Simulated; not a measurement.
# Which axis? Three views of InGaAs₂

InGaAs₂ (space group P4̄m2, No. 115), a = 4.103 Å and c = 11.690 Å. This is the relaxed structure, by LDA.

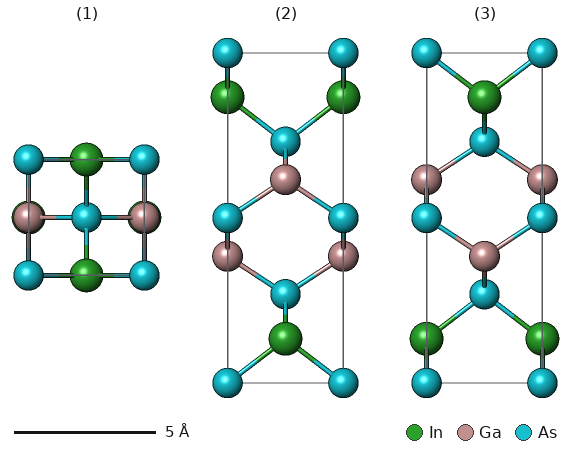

## Read from the plot

1. Which panel looks down c?

## Answers

1. Panel (1). Down c the outline of a tetragonal cell is a square, 4.10 Å on a side. The other two show rectangles of 4.10 by 11.69 Å.

Atoms that lie behind one another merge in such a view: the 22 balls drawn show at 14 places down a, 14 places down b and 9 places down c.

The structure was constructed for the calculation and doesn't come from an experiment.

The run (cell relaxation, LDA, InGaAs2, 8 atoms, k-mesh 8×8×3, cutoff 420 eV) took 30 s on 8 threads of Arm Neoverse V1, shared host.
